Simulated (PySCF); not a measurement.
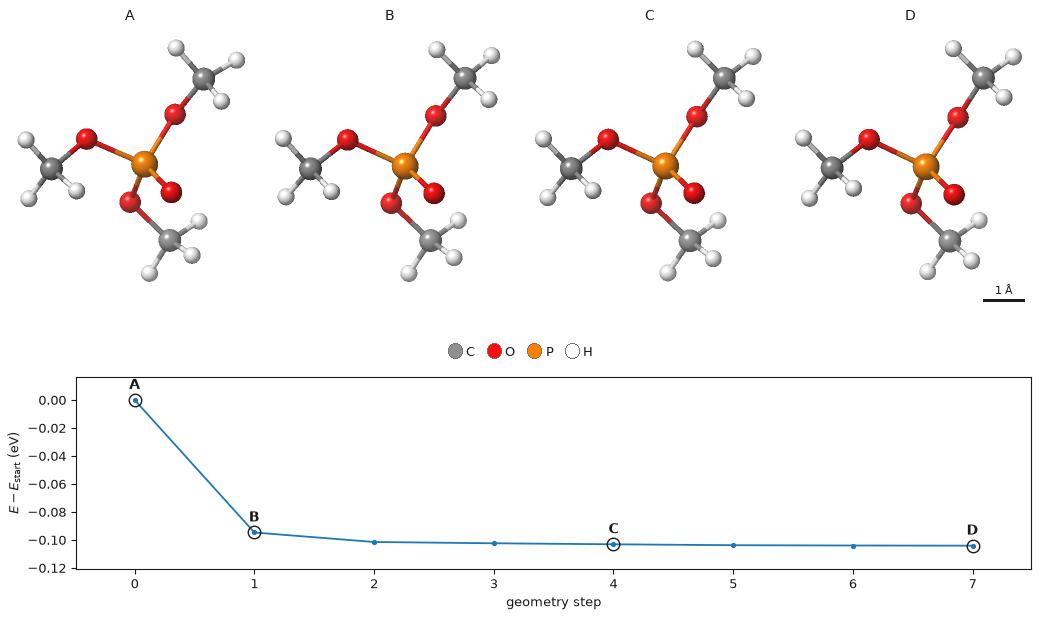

Frames of a relaxation of C3H9O4P, marked on the history of the run. The picture is a ball-and-stick view, seen at a tilt.

The start comes from GFN2-xTB. Its atoms were then displaced at random by about 0.01 Å.

Level of theory: PySCF 2.14.0, density-fitted response routines, PBE0-D3(BJ)/def2-SVP geometry optimisation, gas phase. 

### What happens along the run?

The atom that moves furthest after the best rigid fit is an H atom (0.16 Å). Largest moves by element: H 0.16 Å, O 0.11 Å, P 0.10 Å, C 0.04 Å. Some distances before and after: C–H 1.058 → 1.098 Å, C–O 1.446 → 1.418 Å, O–P 1.581 → 1.600 Å, C–H 1.116 → 1.098 Å. Among the angles between lasting bonds that change: H–C–H 112.9° → 109.2°, O–C–H 108.6° → 110.8°, H–C–H 111.8° → 109.7°. Over 7 geometry steps the energy falls by 0.104 eV. From step 0 to 1: an H atom moves most (0.21 Å), energy −0.095 eV. From step 1 to 4: an H atom moves most (0.08 Å), energy −0.008 eV. From step 4 to 7: an H atom moves most (0.08 Å), energy −0.001 eV.

```csv
step,"E − E(0), eV"
0,0.0000
1,-0.0946
2,-0.1014
3,-0.1023
4,-0.1030
5,-0.1037
6,-0.1039
7,-0.1040
```

Time and hardware: the PBE0-D3(BJ)/def2-SVP geometry optimisation behind this (17 atoms in its input) took 1.7 min on one thread of Arm Neoverse V1, with a peak memory of 0.65 GiB. The host was shared with other jobs, which can slow a run.
